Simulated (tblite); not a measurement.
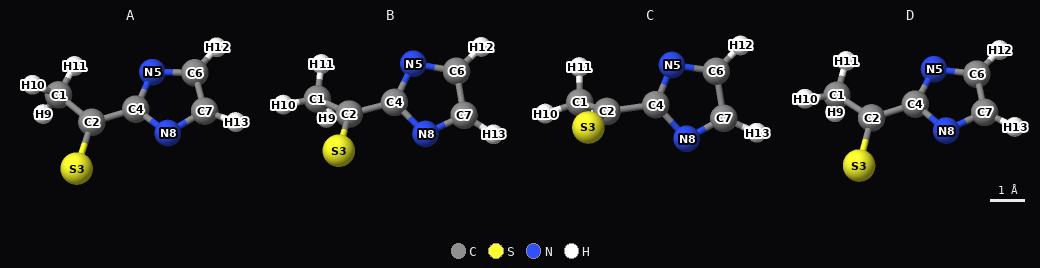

4 geometries from one relaxation of C5H5N2S (multiplicity 2), in shuffled order. The picture is a ball-and-stick view, seen at a tilt.

These are results of GFN2-xTB geometry optimisation, gas phase (tblite 0.8.0), not measurements. 

> Put them in the order of the run, from the start to the converged end.

C, B, D, A. They are steps 0, 23, 34, 101, at +73.8 kJ/mol, +32.1 kJ/mol, +5.06 kJ/mol relative to the last. The atom that moves furthest after the best rigid fit is S3 (1.64 Å). By element the largest moves are S 1.64 Å, H 1.15 Å, N 0.77 Å, C 0.56 Å. Near-neighbour distances that change, for instance: C2–C4 1.500 → 1.388 Å, C4–N5 1.295 → 1.361 Å, N5–C6 1.363 → 1.315 Å, C4–N8 1.400 → 1.368 Å. Among the angles between lasting bonds that change: C6–C7–H13 122.8° → 129.2°, C1–C2–S3 126.2° → 120.3°, C2–C4–N5 120.1° → 125.5°. Among other motions, torsion angles change about C2–C4 by about 75°, C1–C2 by about 70°. After 101 geometry steps the energy has fallen by 73.8 kJ/mol.

The GFN2-xTB geometry optimisation behind this (13 atoms in its input) took 0.7 s (wall time) on one thread of Arm Neoverse V1, with a peak memory of 0.18 GiB. The host was shared with other jobs.
